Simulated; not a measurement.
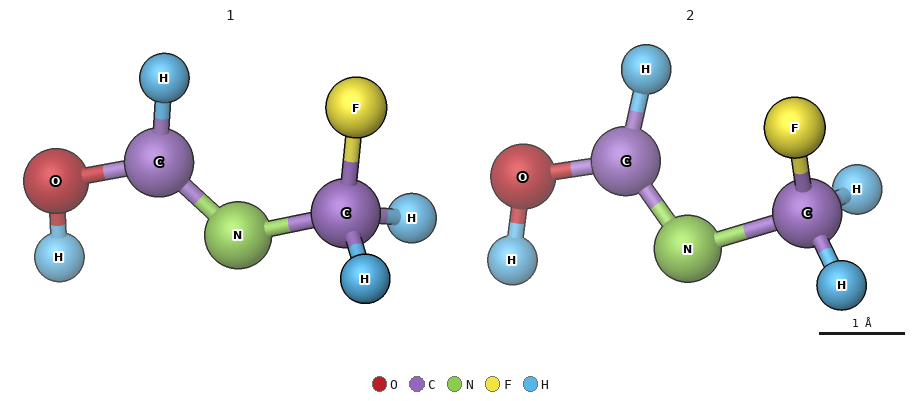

Two geometries of C₂H₄FNO (coarse preliminary run), drawn at one scale. One is the start of a relaxation, the other its converged end. The picture is a ball-and-stick view, seen at a tilt.

Theory: RKS PBE-D4/def2-SVP. Settings: force threshold 0.03 eV/Å; at most 200 steps.

Question: Which geometry has the lower energy?

Answer: Structure 1 is the relaxed one. The start comes from a force field. The energy falls by 57.1 kJ/mol in 6 accepted moves (8 points after the start). The largest force component goes from 3.9 to 0.018 eV/Å. The line search rejected the trial steps at points 4, 6 of the run, counted from 0. The largest move after the best rigid fit is that of an H atom, 0.51 Å. By element the largest moves are H 0.51 Å, F 0.46 Å, N 0.23 Å, C 0.14 Å, O 0.10 Å. Some distances before and after: C–N 1.562 → 1.418 Å, C–F 1.328 → 1.399 Å, C–O 1.289 → 1.345 Å, C–H 1.076 → 1.115 Å. Bond angles that change, for instance: C–N–C 109.9° → 120.9°, N–C–F 108.5° → 114.9°, H–C–H 112.9° → 108.1°. Among other motions, groups turn about C–N by about 35°.

The run behind this (9 atoms in its input) took 15 s (wall time) on 2 threads of Arm Neoverse V1. Launch command: `dft run in.yaml --threads 2 --pin off --events-out ev --progress --plain --max-ram 4352MiB`. The host was shared with other jobs. The program was a development build.
